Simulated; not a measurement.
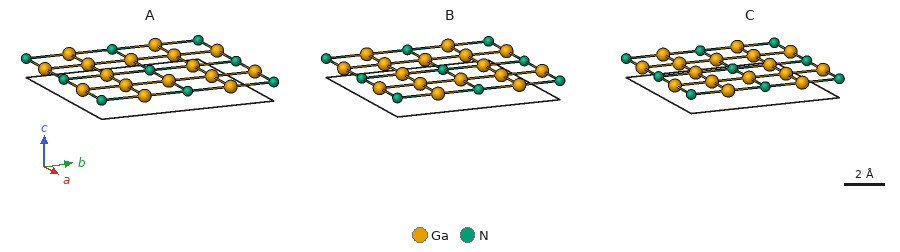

3 geometries from one relaxation of a free-standing layer of Ga3N (a generated structure, set up in P4/mmm) (coarse preliminary run), in shuffled order. A ball-and-stick model of the 2 × 2 repeat of the cell, outlined in the plane, without the vacuum, seen slightly off an axis.

Computed with DFT PBE, scalar-relativistic, plane waves, PAW. Settings: plane-wave cutoff 420 eV; k-point mesh 4 × 4 × 1; occupations gaussian; smearing width 0.1 eV; collinear spin; cell and atoms relaxed; force threshold 0.04 eV/Å; at most 70 steps.

### Order the frames from highest to lowest energy.

C, B, A. They are steps 0, 2, 8, at +796 meV per atom, +120 meV per atom relative to the last. No atom moves by more than 0.005 Å relative to the cell and the layer's centre. In the plane the drawn cell goes a 8.252 → 9.584 Å (+16.1 %), b 8.252 → 9.584 Å (+16.1 %). Near-neighbour distances that change, for instance: Ga–N 2.063 → 2.396 Å, Ga–Ga 2.063 → 2.396 Å. After 6 accepted moves (8 points after the start) the energy has fallen by 796 meV per atom. All forces vanish by symmetry, so only the cell relaxes. At 2 points the geometry stayed and the basis and grid were re-selected for the new cell (energy shift of 31.5 meV per atom at most each time). The program noted that the starting moments weren't kept, and that it reset the height of the cell. The run may lie on a higher electronic state than the lowest, so the end point isn't shown to be the ground-state structure.

Limits of the set-up: the k-point mesh is coarse for a cell with partly filled bands.

Run time: the PBE cell relaxation behind this (4 atoms in its input) took 2.8 min of wall time on one thread of Arm Neoverse V1, with a peak memory of 0.78 GiB. Command: `dft run input.yaml --threads 1 --pin off --max-ram 2048MiB --backend cpu --events-out ev --progress --plain --runs-dir out`. The host was shared, so the time is rough. The program was a development build.
